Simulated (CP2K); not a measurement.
# Oxirane: bond lengths and angles

Oxirane (C₂H₄O), its geometry optimised with PBE in CP2K. Hydrogen atoms carry no label.

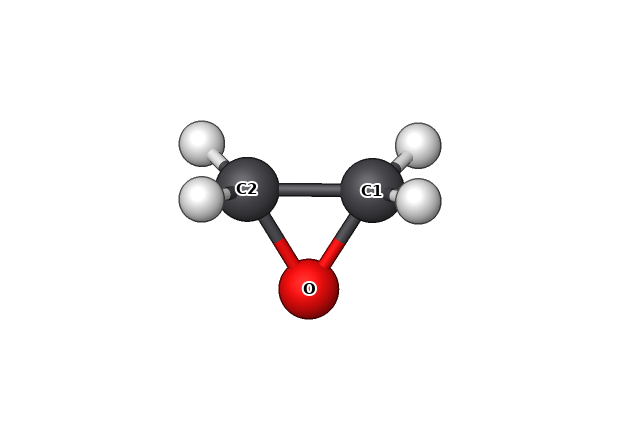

Among the bonds without hydrogen the shortest is a C–O bond with 1.447 Å, the longest a C–C bond with 1.472 Å.

```
 bond  length (Å)
C1–C2       1.472
 C1–O       1.447
 C2–O       1.447
```

| angle | degrees |
| --- | --- |
| C2–C1–O | 59.4 |
| C1–C2–O | 59.4 |
| C1–O–C2 | 61.1 |

Cost of the run (CP2K, relaxation, PBE, C2H4O, 7 atoms, basis TZV2P-MOLOPT): 46 s of wall time on 2 threads of Arm Neoverse V1, shared host.
